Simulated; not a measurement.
**Al(100) + 1 ML O (top) / vacuum / Al(100): current against voltage**

Aim: the current through Al(100) + 1 ML O (top) / vacuum / Al(100) against voltage, with the density solved under bias.

Main program and level: unnamed code; plane-wave DFT, PBE, PAW files; relaxation of a short slab with its outermost layers held, in the first sound run; inputs show where later runs differ.

**1. Starting point**

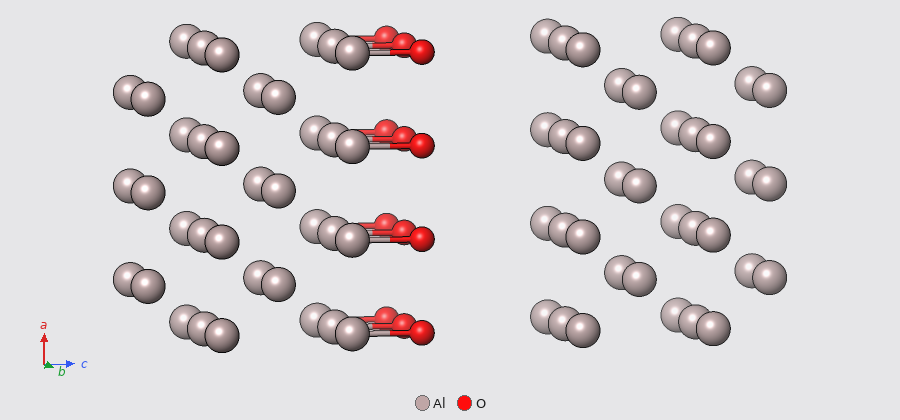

The starting structure, seen from the side, with the c axis across the page (aluminium light grey, oxygen red). 3×2×1 cells are drawn. Some periodic images of atoms are drawn too.

The cell holds 9 atoms: 8 Al and 1 O. Cell: a = 2.862 Å, b = 2.862 Å, c = 34.305 Å, α = 90.0°, β = 90.0°, γ = 90.0°. It derives from Al. Vacuum lies along c.

**2. Relaxing the junction's middle**

The distances at the junction aren't known in advance. A short slab of four layers a side finds them cheaply; its lowest layers are held, and so are the top ones, which fixes the distance between the electrodes.

File input.yaml:

```yaml
crystal:
  lattice:
    - [2.862347037, 0.0, 0.0]
    - [0.0, 2.862347037, 0.0]
    - [0.0, 0.0, 34.3050835185]
  atoms:
    - { symbol: Al, position: [0.5, 0.5, 0.174901192] }
    - { symbol: Al, position: [0.0, 0.0, 0.2339007569] }
    - { symbol: Al, position: [0.5, 0.5, 0.2929003217] }
    - { symbol: Al, position: [0.0, 0.0, 0.3518998866] }
    - { symbol: O, position: [0.0, 0.0, 0.414898524] }
    - { symbol: Al, position: [0.0, 0.0, 0.5606495174] }
    - { symbol: Al, position: [0.5, 0.5, 0.6196490822] }
    - { symbol: Al, position: [0.0, 0.0, 0.6786486471] }
    - { symbol: Al, position: [0.5, 0.5, 0.737648212] }
kpoints:
  mp_grid: { grid: [9, 9, 1] }
hamiltonian:
  xc: pbe
scf:
  occupations: { method: fermi_dirac, width: 0.1 }
relax:
  f_tol: 0.03
  max_steps: 80
  constraints: [{ sites: [0, 1, 8, 7] }]
output:
  write_potential: true
  write_density: true
  volumetric_format: npy
```

On the command line:

```bash
> dft run input.yaml --threads 8 --pin off --max-ram 14336MiB --backend cpu --events-out ev --progress --plain --runs-dir out
```

Numbers of over 12 decimals in the logs are rounded to 6 here.

Log:

```text
Engine: dft, aarch64-unknown-linux-gnu
Pseudopotentials: kind: paw
Pseudopotential: Al, paw, valence charge 3, recommended cutoff 420 eV (normal), Al.paw
Pseudopotential: O, paw, valence charge 6, recommended cutoff 420 eV (normal), O.paw
Functional definition: PBE
  parameter kappa = 0.804
  parameter beta = 0.066725
  exchange = pbe_x(kappa = kappa, mu = beta*pi^2/3)
  correlation = pbe_c(beta = beta)
Crystal: 9 atoms, lattice volume = 281.063 Å³
Basis set: ecut = 420 eV, 5519 PW (Γ), exchange–correlation on 40×40×480 points (8 copies of the dense FFT grid, shifted against one another)
Bands: 24, of which v1, the nominal top of the filled ones, is band 15 counted from 1 (14 counted from 0)
Symmetry: 8 space group operations
Space group: P4mm (ITA 99), of the structure as read, at distance tolerance 6.6e-5 Å
k-points: 15 of 81
Non-local potential: Al, projectors of the file, l = 0: 2, l = 1: 2, l = 2: 1
Non-local potential: O, projectors of the file, l = 0: 2, l = 1: 2, l = 2: 1
PAW form: soft (Blöchl's): semilocal exchange-correlation on the pseudo side does not see the compensation charge
PAW one-centre angular grid: Al, 110 points (default); XC on 64 Gauss nodes
PAW one-centre angular grid: O, 110 points (default); XC on 64 Gauss nodes
Initial density: superposition of atomic densities (neutral atoms: chi_scale 0, normalization atom), corrected by the library's trained network
Initial wavefunctions: pseudopotential atomic-orbital guess
Functional: x = pbe(κ = 0.804, μ = 0.219515), c = pbe(β = 0.066725)
SCF iter   1: F=—  HF=-4868.258024 eV  |F-HF|=—  |Δ(HF+E_count)|=         —  Δρ=5.69e-2  dr2=4.81e2  ethr=1.77e-3  ⟨swp⟩=9.4  Hψ=2437  notcnv=0  defer=1
preconditioner: auto → LDOS  [metal: Δε(μ)=0.099 eV  Ē_g=6.302 eV  σ=0.100 eV  W_gap=0.23  n_scr=20 (ndim 8)  ℏωp=11.7 eV  f_vac=0.344  D(μ)=3.39/eV (n_scr^D=16)  β→1.0]
SCF iter   2: F=—  HF=-4893.398918 eV  |F-HF|=—  |Δ(HF+E_count)|=    2.51e1  Δρ=1.75e-1  dr2=7.63e2  ethr=1.77e-3  ⟨swp⟩=6.4  Hψ=1383  notcnv=0  defer=13
SCF iter   3: F=—  HF=-4877.047161 eV  |F-HF|=—  |Δ(HF+E_count)|=    1.64e1  Δρ=1.63e-1  dr2=5.96e2  ethr=1.77e-3  ⟨swp⟩=5.2  Hψ=1083  notcnv=0  defer=5
SCF iter   4: F=—  HF=-4865.099759 eV  |F-HF|=—  |Δ(HF+E_count)|=    1.19e1  Δρ=8.25e-2  dr2=1.84e2  ethr=1.77e-3  ⟨swp⟩=4.5  Hψ=1225  notcnv=0  defer=7
SCF iter   5: F=—  HF=-4869.883568 eV  |F-HF|=—  |Δ(HF+E_count)|=    4.78e0  Δρ=1.42e-1  dr2=2.85e2  ethr=1.77e-3  ⟨swp⟩=4.3  Hψ=1225  notcnv=0  defer=5
SCF iter   6: F=—  HF=-4869.613345 eV  |F-HF|=—  |Δ(HF+E_count)|=   2.70e-1  Δρ=1.36e-1  dr2=1.12e2  ethr=1.77e-3  ⟨swp⟩=5.9  Hψ=1267  notcnv=0  defer=3
SCF iter   7: F=—  HF=-4864.391131 eV  |F-HF|=—  |Δ(HF+E_count)|=    5.22e0  Δρ=8.39e-2  dr2=8.32e1  ethr=1.77e-3  ⟨swp⟩=4.6  Hψ=1297  notcnv=0  defer=3
SCF iter   8: F=—  HF=-4863.362556 eV  |F-HF|=—  |Δ(HF+E_count)|=    1.03e0  Δρ=6.68e-2  dr2=4.08e1  ethr=1.77e-3  ⟨swp⟩=3.3  Hψ=999  notcnv=0  defer=3
SCF iter   9: F=—  HF=-4862.354838 eV  |F-HF|=—  |Δ(HF+E_count)|=    1.01e0  Δρ=1.62e-2  dr2=3.11e0  ethr=1.77e-3  ⟨swp⟩=3.0  Hψ=917  notcnv=0  defer=9
SCF iter  10: F=—  HF=-4862.640381 eV  |F-HF|=—  |Δ(HF+E_count)|=   2.86e-1  Δρ=4.02e-2  dr2=1.85e1  ethr=1.77e-3  ⟨swp⟩=2.0  Hψ=511  notcnv=0  defer=7  recentre
SCF iter  11: F=—  HF=-4862.386952 eV  |F-HF|=—  |Δ(HF+E_count)|=   2.53e-1  Δρ=2.11e-2  dr2=4.03e0  ethr=1.77e-3  ⟨swp⟩=1.5  Hψ=394  notcnv=0  defer=7
SCF iter  12: F=—  HF=-4862.307687 eV  |F-HF|=—  |Δ(HF+E_count)|=   7.93e-2  Δρ=8.28e-4  dr2=3.43e-2  ethr=1.77e-3  ⟨swp⟩=2.0  Hψ=467  notcnv=0  defer=7
SCF iter  13: F=—  HF=-4862.307504 eV  |F-HF|=—  |Δ(HF+E_count)|=   1.83e-4  Δρ=4.70e-4  dr2=1.35e-3  ethr=1.14e-4  ⟨swp⟩=1.5  Hψ=413  notcnv=0  defer=7
SCF iter  14: F=—  HF=-4862.307854 eV  |F-HF|=—  |Δ(HF+E_count)|=   3.50e-4  Δρ=1.87e-4  dr2=2.77e-4  ethr=4.50e-6  ⟨swp⟩=2.1  Hψ=582  notcnv=0  defer=7
SCF iter  15: F=-4862.307847 eV  HF=-4862.307858 eV  |F-HF|=1.17e-5  |Δ(HF+E_count)|=   3.92e-6  Δρ=3.47e-5  dr2=1.27e-5  ethr=7.50e-8  ⟨swp⟩=11.9  Hψ=3314  notcnv=0
SCF 1 converged in 15 iterations: F = -4862.307847 eV  dr2 = 1.27e-5
  greatest PAW one-centre occupation: 0.884 electrons in one spin orbital (limit 2), on the O atom at site 4 (counted from 0), in its partial waves of l = 0
relax step   1: F+E_penalty+E_count = -4862.30784655 eV  Δ(F+E_penalty+E_count) = +0.000e0 eV  max|allowed force component| = 3.535e0 eV/Å  Δτ_max = 0.0000 Å  (15 SCF iters, dr2 threshold 2.25e-5 eV, accepted)
Initial density: handed on by an earlier stage of this run
Initial wavefunctions: those handed on with the density
SCF iter   1: F=—  HF=-4863.823632 eV  |F-HF|=—  |Δ(HF+E_count)|=         —  Δρ=3.70e-2  dr2=1.99e1  ethr=3.10e-3  ⟨swp⟩=5.7  Hψ=1370  notcnv=0  defer=4
preconditioner: auto → LDOS  [metal: Δε(μ)=0.020 eV  Ē_g=6.058 eV  σ=0.100 eV  W_gap=0.05  n_scr=20 (ndim 8)  ℏωp=11.7 eV  f_vac=0.345  D(μ)=3.45/eV (n_scr^D=16)  β→1.0]
SCF iter   2: F=—  HF=-4869.132435 eV  |F-HF|=—  |Δ(HF+E_count)|=    5.31e0  Δρ=1.28e-1  dr2=3.44e2  ethr=3.10e-3  ⟨swp⟩=4.0  Hψ=951  notcnv=0  defer=8  recentre
SCF iter   3: F=—  HF=-4863.417245 eV  |F-HF|=—  |Δ(HF+E_count)|=    5.72e0  Δρ=1.89e-2  dr2=6.66e0  ethr=3.10e-3  ⟨swp⟩=2.9  Hψ=893  notcnv=0  defer=2
SCF iter   4: F=—  HF=-4863.376428 eV  |F-HF|=—  |Δ(HF+E_count)|=   4.08e-2  Δρ=1.79e-2  dr2=5.26e0  ethr=3.10e-3  ⟨swp⟩=1.7  Hψ=505  notcnv=0  defer=3
SCF iter   5: F=—  HF=-4863.323743 eV  |F-HF|=—  |Δ(HF+E_count)|=   5.27e-2  Δρ=3.40e-3  dr2=5.41e-2  ethr=3.10e-3  ⟨swp⟩=1.3  Hψ=358  notcnv=0  defer=3
SCF iter   6: F=—  HF=-4863.324557 eV  |F-HF|=—  |Δ(HF+E_count)|=   8.14e-4  Δρ=5.00e-3  dr2=3.30e-1  ethr=1.80e-4  ⟨swp⟩=1.0  Hψ=432  notcnv=0  defer=6
SCF iter   7: F=—  HF=-4863.320605 eV  |F-HF|=—  |Δ(HF+E_count)|=   3.95e-3  Δρ=1.22e-3  dr2=1.39e-2  ethr=1.80e-4  ⟨swp⟩=1.0  Hψ=384  notcnv=0  defer=6
SCF iter   8: F=—  HF=-4863.320418 eV  |F-HF|=—  |Δ(HF+E_count)|=   1.87e-4  Δρ=7.69e-4  dr2=6.23e-3  ethr=4.63e-5  ⟨swp⟩=1.0  Hψ=359  notcnv=0  defer=6
SCF iter   9: F=—  HF=-4863.320347 eV  |F-HF|=—  |Δ(HF+E_count)|=   7.13e-5  Δρ=3.70e-4  dr2=1.40e-3  ethr=2.08e-5  ⟨swp⟩=1.0  Hψ=351  notcnv=0  defer=6
SCF iter  10: F=—  HF=-4863.320334 eV  |F-HF|=—  |Δ(HF+E_count)|=   1.30e-5  Δρ=1.58e-4  dr2=5.22e-4  ethr=4.68e-6  ⟨swp⟩=1.0  Hψ=351  notcnv=0  defer=6
SCF iter  11: F=-4863.320276 eV  HF=-4863.320329 eV  |F-HF|=5.31e-5  |Δ(HF+E_count)|=   4.40e-6  Δρ=5.48e-5  dr2=5.39e-5  ethr=3.33e-7  ⟨swp⟩=10.7  Hψ=2937  notcnv=0
SCF 2 converged in 11 iterations: F = -4863.320276 eV  dr2 = 5.39e-5
  greatest PAW one-centre occupation: 0.883 electrons in one spin orbital (limit 2), on the O atom at site 4 (counted from 0), in its partial waves of l = 0
relax step   2: F+E_penalty+E_count = -4863.32027638 eV  Δ(F+E_penalty+E_count) = -1.012e0 eV  max|allowed force component| = 3.121e0 eV/Å  Δτ_max = 0.1945 Å  (11 SCF iters, dr2 threshold 1.00e-4 eV, accepted)
SCF iter   1: F=—  HF=-4864.414960 eV  |F-HF|=—  |Δ(HF+E_count)|=         —  Δρ=3.82e-2  dr2=1.43e1  ethr=3.10e-3  ⟨swp⟩=4.6  Hψ=1449  notcnv=0  defer=1
preconditioner: auto → LDOS  [metal: Δε(μ)=0.132 eV  Ē_g=6.287 eV  σ=0.100 eV  W_gap=0.30  n_scr=20 (ndim 8)  ℏωp=11.7 eV  f_vac=0.351  D(μ)=3.56/eV (n_scr^D=16)  β→1.0]
SCF iter   2: F=—  HF=-4869.843058 eV  |F-HF|=—  |Δ(HF+E_count)|=    5.43e0  Δρ=1.43e-1  dr2=4.07e2  ethr=3.10e-3  ⟨swp⟩=4.7  Hψ=1150  notcnv=0  defer=6  recentre
SCF iter   3: F=—  HF=-4863.950130 eV  |F-HF|=—  |Δ(HF+E_count)|=    5.89e0  Δρ=2.81e-2  dr2=1.07e1  ethr=3.10e-3  ⟨swp⟩=3.5  Hψ=1075  notcnv=0  defer=2
SCF iter   4: F=—  HF=-4863.365821 eV  |F-HF|=—  |Δ(HF+E_count)|=   5.84e-1  Δρ=1.21e-2  dr2=3.28e0  ethr=3.10e-3  ⟨swp⟩=2.0  Hψ=695  notcnv=0  defer=5
SCF iter   5: F=—  HF=-4863.306512 eV  |F-HF|=—  |Δ(HF+E_count)|=   5.93e-2  Δρ=3.47e-3  dr2=1.11e-1  ethr=3.10e-3  ⟨swp⟩=1.0  Hψ=455  notcnv=0  defer=5
SCF iter   6: F=—  HF=-4863.299008 eV  |F-HF|=—  |Δ(HF+E_count)|=   7.50e-3  Δρ=8.52e-4  dr2=5.66e-3  ethr=3.69e-4  ⟨swp⟩=1.1  Hψ=379  notcnv=0  defer=7
SCF iter   7: F=—  HF=-4863.299281 eV  |F-HF|=—  |Δ(HF+E_count)|=   2.73e-4  Δρ=4.48e-4  dr2=5.93e-3  ethr=1.89e-5  ⟨swp⟩=2.0  Hψ=545  notcnv=0  defer=7
SCF iter   8: F=—  HF=-4863.299176 eV  |F-HF|=—  |Δ(HF+E_count)|=   1.05e-4  Δρ=1.73e-4  dr2=7.52e-4  ethr=1.89e-5  ⟨swp⟩=1.0  Hψ=356  notcnv=0  defer=7
SCF iter   9: F=—  HF=-4863.299159 eV  |F-HF|=—  |Δ(HF+E_count)|=   1.72e-5  Δρ=1.22e-4  dr2=3.79e-4  ethr=2.51e-6  ⟨swp⟩=1.0  Hψ=351  notcnv=0  defer=7
SCF iter  10: F=-4863.299144 eV  HF=-4863.299152 eV  |F-HF|=8.07e-6  |Δ(HF+E_count)|=   6.49e-6  Δρ=3.95e-5  dr2=8.61e-6  ethr=3.33e-7  ⟨swp⟩=10.8  Hψ=2932  notcnv=0
SCF 3 converged in 10 iterations: F = -4863.299144 eV  dr2 = 8.61e-6
  greatest PAW one-centre occupation: 0.887 electrons in one spin orbital (limit 2), on the O atom at site 4 (counted from 0), in its partial waves of l = 0
relax step   3: F+E_penalty+E_count = -4863.29914414 eV  Δ(F+E_penalty+E_count) = +2.113e-2 eV  max|allowed force component| = 6.359e0 eV/Å  Δτ_max = 0.1949 Å  (10 SCF iters, dr2 threshold 1.00e-4 eV, rejected (line search))
[...]
relax step   4: F+E_penalty+E_count = -4863.67222555 eV  Δ(F+E_penalty+E_count) = -3.519e-1 eV  max|allowed force component| = 1.187e0 eV/Å  Δτ_max = 0.0948 Å  (8 SCF iters, accepted)
[...]
relax step   5: F+E_penalty+E_count = -4863.72110834 eV  Δ(F+E_penalty+E_count) = -4.888e-2 eV  max|allowed force component| = 4.809e-1 eV/Å  Δτ_max = 0.0971 Å  (7 SCF iters, dr2 threshold 1.00e-4 eV, accepted)
[...]
relax step   6: F+E_penalty+E_count = -4863.74449528 eV  Δ(F+E_penalty+E_count) = -2.339e-2 eV  max|allowed force component| = 1.952e-1 eV/Å  Δτ_max = 0.1500 Å  (6 SCF iters, dr2 threshold 3.35e-5 eV, accepted)
[...]
relax step   7: F+E_penalty+E_count = -4863.74696097 eV  Δ(F+E_penalty+E_count) = -2.466e-3 eV  max|allowed force component| = 9.303e-2 eV/Å  Δτ_max = 0.0803 Å  (6 SCF iters, dr2 threshold 6.25e-6 eV, accepted)
[...]
relax step   8: F+E_penalty+E_count = -4863.74804476 eV  Δ(F+E_penalty+E_count) = -1.084e-3 eV  max|allowed force component| = 1.981e-3 eV/Å  Δτ_max = 0.0275 Å  (5 SCF iters, dr2 threshold 1.43e-6 eV, accepted)
iter 1 solved again at ethr=8.54e-10 eV; its pass at ethr=3.10e-3 eV (dr2=2.56e-7 eV) is discarded
SCF iter   1: F=—  HF=-4863.747745 eV  |F-HF|=—  |Δ(HF+E_count)|=         —  Δρ=8.78e-6  dr2=2.59e-7  ethr=8.54e-10  ⟨swp⟩=2.1  Hψ=1154  notcnv=0  defer=9
preconditioner: auto → LDOS  [metal: Δε(μ)=0.025 eV  Ē_g=5.958 eV  σ=0.100 eV  W_gap=0.06  n_scr=20 (ndim 8)  ℏωp=11.7 eV  f_vac=0.348  D(μ)=5.58/eV (n_scr^D=20)  β→1.0]
SCF iter   2: F=—  HF=-4863.748045 eV  |F-HF|=—  |Δ(HF+E_count)|=   3.00e-4  Δρ=9.45e-6  dr2=7.03e-7  ethr=8.54e-10  ⟨swp⟩=3.0  Hψ=650  notcnv=0  defer=9
SCF iter   3: F=-4863.748045 eV  HF=-4863.748045 eV  |F-HF|=2.99e-8  |Δ(HF+E_count)|=   2.51e-8  Δρ=3.88e-6  dr2=8.44e-8  ethr=3.33e-10  ⟨swp⟩=8.3  Hψ=2414  notcnv=0
SCF 9 converged in 3 iterations: F = -4863.748045 eV  dr2 = 8.44e-8
relax step   9: F+E_penalty+E_count = -4863.74804489 eV  Δ(F+E_penalty+E_count) = -1.352e-7 eV  max|allowed force component| = 1.919e-3 eV/Å  Δτ_max = 0.0000 Å  (3 SCF iters, accepted)
NSCF: frozen V_eff on 15 k-points
the band table was solved once a step of the walk had ended and its energy, with any forces and stress, was formed, with the checks that follow a solve (2646 applications of the Hamiltonian). They found nothing against the state; the energy, forces and stress were not computed again (output.eigenvalues in the input reference)
WARN: The output density's exchange-correlation potential varies sharply where the density is thin. Do not read a vacuum level from v_tot or v_xc, or from such a field of the output density. On a cell that repeats whose density bears no net charge and no dipole along the vacuum's axis use v_es (v_loc + v_h of the components); under efield.dipole_correction with no amplitude use v_es + v_field, which holds any externa [...]
SCF converged after 3 iterations
Free energy (F): -4863.748045 eV
Harris-Foulkes:  -4863.748045 eV  (|F-HF|=2.99e-8)
Internal energy: -4863.569492 eV  (E = F + TS)
E sigma→0 (E₀):  -4863.658769 eV
Entropy (-TS):   -0.178553 eV (-19.839 meV/atom)
Fermi energy:    1.469239 eV
--- Per-component energies (eV) ---
  E_band       = -90.655831
  E_kinetic    = 342.810262
  E_local      = -8608.272772  (includes V_loc(G=0)·N_el)
  E_nonlocal   = 132.197788
  E_hartree    = 4210.877377
  E_xc         = -384.175544
  E_vxc        = -315.618929  (∫ρ·V_xc dr)
  E_paw        = -3895.443366  (= ΣΔE_a)
  E_vpaw       = -63.545944  (= ΣTr[D̂ρ^β])
  E_aug_tail   = 0.002287  (compensation charges beyond the density's cutoff)
  E_ewald      = 3338.434476
  E_smearing   = -0.178553  (= −TS)
  E_closure    = 0.000000  (closes the sum)
  Σ components = -4863.748045   (vs F -4863.748045, Δ=0.00e0)
--- Forces (eV/Å), atoms counted from 1 ---
  atom   1  Al    -0.00000000     0.00000000    -0.04568516
  atom   2  Al     0.00000000     0.00000000     0.12012185
  atom   3  Al    -0.00000000     0.00000000    -0.00106822
  atom   4  Al    -0.00000000     0.00000000    -0.00112593
  atom   5  O     -0.00000000     0.00000000    -0.00191865
  atom   6  Al     0.00000000     0.00000000     0.00091093
  atom   7  Al     0.00000000     0.00000000     0.00178119
  atom   8  Al    -0.00000000     0.00000000    -0.33425705
  atom   9  Al     0.00000000    -0.00000000     0.26117680
  max |Σ_I F_I| component: 6.42e-5 eV/Å
--- Band table (eV; the first three rows and the last of 15) ---
  k-point 0: bands = [... 11 lower, 1.4653, 1.4653, 1.7742, 2.6950, 4.5366, 5.0921, 5.8658, 6.3157, ... 5 higher]
  k-point 1: bands = [... 11 lower, 1.0162, 1.4927, 2.0518, 2.8969, 4.4199, 4.6355, 4.7547, 5.2884, ... 5 higher]
  k-point 2: bands = [... 11 lower, 0.2386, 1.4278, 1.5628, 1.6152, 2.6506, 2.6895, 2.7682, 3.5171, ... 5 higher]
  k-point 14: bands = [... 11 lower, 0.5576, 0.6576, 0.7304, 1.1817, 1.6163, 1.8380, 1.8430, 2.0563, ... 5 higher]
--- Relaxed structure (9 steps of the walk, 8 accepted, 0 SCFs on fresh bases) ---
  F+E_penalty+E_count = -4863.74804489 eV   max|allowed force component| = 1.919e-3 eV/Å
  atoms:
    - { symbol: Al, position: [0.5, 0.5, 0.174901] }
    - { symbol: Al, position: [0.0, 0.0, 0.233901] }
    - { symbol: Al, position: [0.5, 0.5, 0.295083] }
    - { symbol: Al, position: [1.4482637350768821e-18, 0.0, 0.352522] }
    - { symbol: O, position: [-3.1613941724383986e-17, 0.0, 0.401322] }
    - { symbol: Al, position: [-2.1898557198515037e-17, 0.0, 0.551245] }
    - { symbol: Al, position: [0.5, 0.5, 0.613503] }
    - { symbol: Al, position: [0.0, 0.0, 0.678649] }
    - { symbol: Al, position: [0.5, 0.5, 0.737648] }
```

It took 14 s on 8 threads of Arm Neoverse V1, shared host; peak memory 0.67 GiB.

The steps of the relaxation:

```csv
step,energy less that of the first step (eV),largest force component (eV/Å)
1,0.0000,3.5353
2,-1.0124,3.1206
3,-0.9913,6.3586
4,-1.3644,1.1873
5,-1.4133,0.4809
6,-1.4366,0.1952
7,-1.4391,0.0930
8,-1.4402,0.0020
9,-1.4402,0.0019
```

Relaxation step 3 was tried and not accepted.

Forces are held to the 8 operations that the run works with; a distortion that breaks them can't arise in this run.

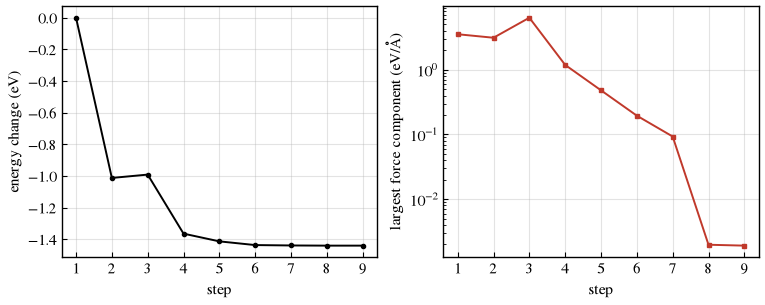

Energy and largest force along the relaxation.

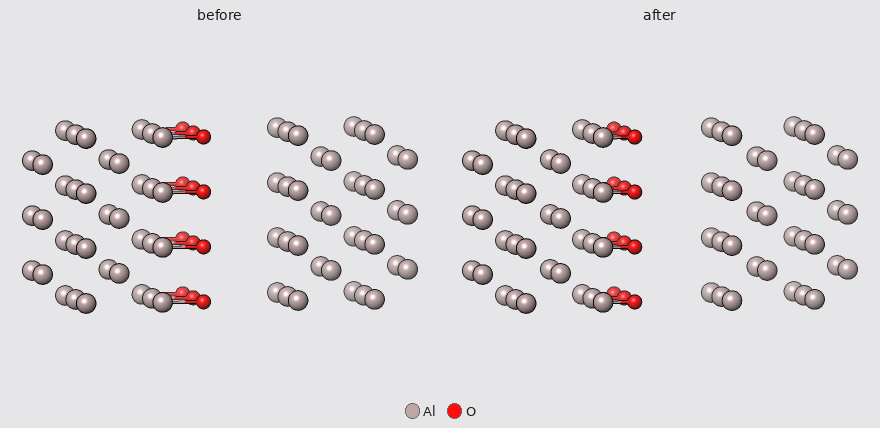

Before and after, at one scale.

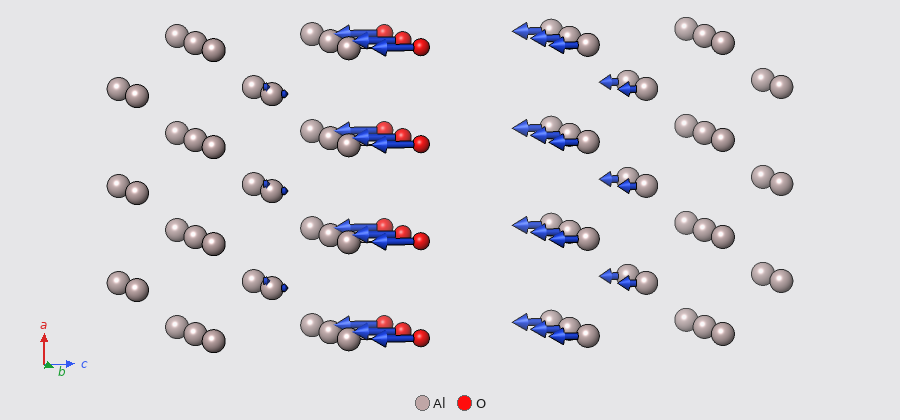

Displacements in the relaxation, exaggerated; the longest in the cell stands for 0.47 Å. 3×2×1 cells are drawn. Some periodic images of atoms are drawn too.

The atoms that moved most (Å):

```
atom     dx     dy      dz  length
  O5  0.000  0.000  -0.466   0.466
 Al6  0.000  0.000  -0.323   0.323
 Al7  0.000  0.000  -0.211   0.211
 Al3  0.000  0.000   0.075   0.075
 Al4  0.000  0.000   0.021   0.021
```

This step gave:

- free energy: -4863.7480 eV
- energy at zero smearing: -4863.6588 eV
- Fermi energy: 1.469 eV

The largest force component on a free atom ends at 0.0019 eV/Å, under the tolerance of 0.03, after 9 steps.

(Part 1 of 2 ends here.)

[Logs are printed without paths, hosts, clocks, repeated set-up lines and the standing remarks that a program may print on its own settings, such as how far it seeks lower states.]

[Hosts, paths, dates, database ids (printed as entryN), source tags and the programs' standing remarks are cut or masked in the printed files.]
